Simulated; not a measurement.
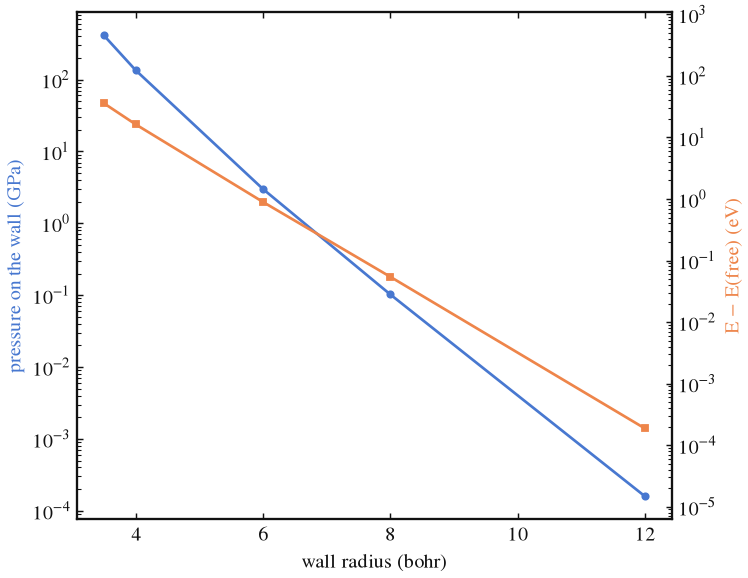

Atomic astatine (At) in the configuration [Xe] 4f14 5d10 6s2 6p5 (high spin). It is put inside a hard spherical wall of varying radius. Computed with the in-house radial solver: scalar-relativistic Kohn-Sham, LDA (Slater exchange, VWN5 correlation), spin-polarised, spherical densities, finite nucleus. The plot shows the pressure on the wall (left axis) and the energy above the free species (right axis).

### Read the pressure and the energy cost of confinement.

The pressure grows from 0.00016 GPa at 12 bohr through 3.0 GPa at 6 bohr to 410 GPa at 3.5 bohr, and the energy above the free species from 0.000187 eV through 0.895 eV to 36.0 eV. The pressure is −dE/dV with V = 4πR³/3.

Time and hardware: 7 timed runs behind this needed 0.35 to 0.41 s of wall time each (median 0.37 s), on one thread (processor not recorded).
